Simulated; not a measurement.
# 1T-CaCl₂ bilayer: electron bands in an electric field

1T-CaCl₂ bilayer; a = 4.094 Å in the plane. Calculated with the r²SCAN functional (a plane-wave cutoff of 500 eV and 12 × 12 × 1 k-points). The field stands at right angles to the layer. Each panel has its zero at its own valence-band top.

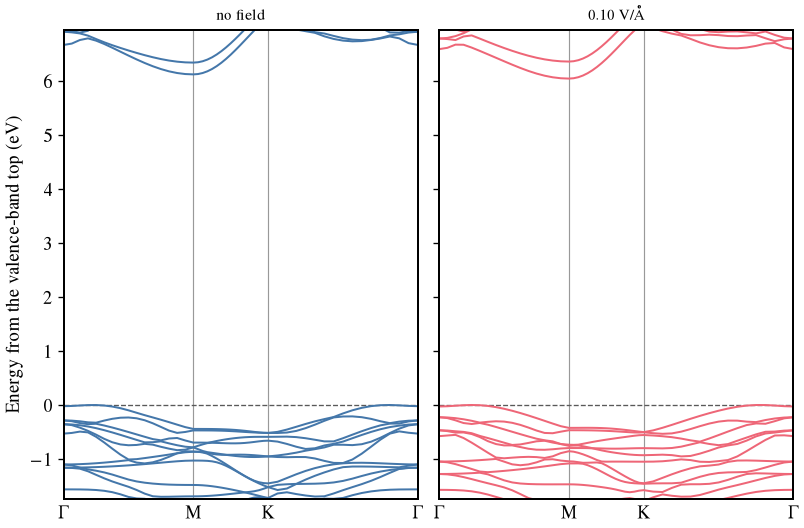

| field | gap on the path (eV) | smallest vertical gap (eV) | valence top | conduction bottom |
| --- | --- | --- | --- | --- |
| no field | 6.12 | 6.49 | between Γ and K (about 19 % of the way from Γ) | M |
| 0.10 V/Å | 6.05 | 6.38 | between Γ and M (about 25 % of the way from Γ) | M |

The gap on this path is largest with no field, 6.12 eV, and smallest with 0.10 V/Å, 6.05 eV.

Wall times of the underlying runs (r2SCAN-D4, CaCl2, 6 atoms, k-mesh 12×12×1, cutoff 500 eV), all on 4 threads of Intel Xeon Platinum 8488C (Sapphire Rapids), shared host:

| run | wall time |
| --- | --- |
| SCF, bands and DOS | 22 s |
| SCF and bands | 16 s |
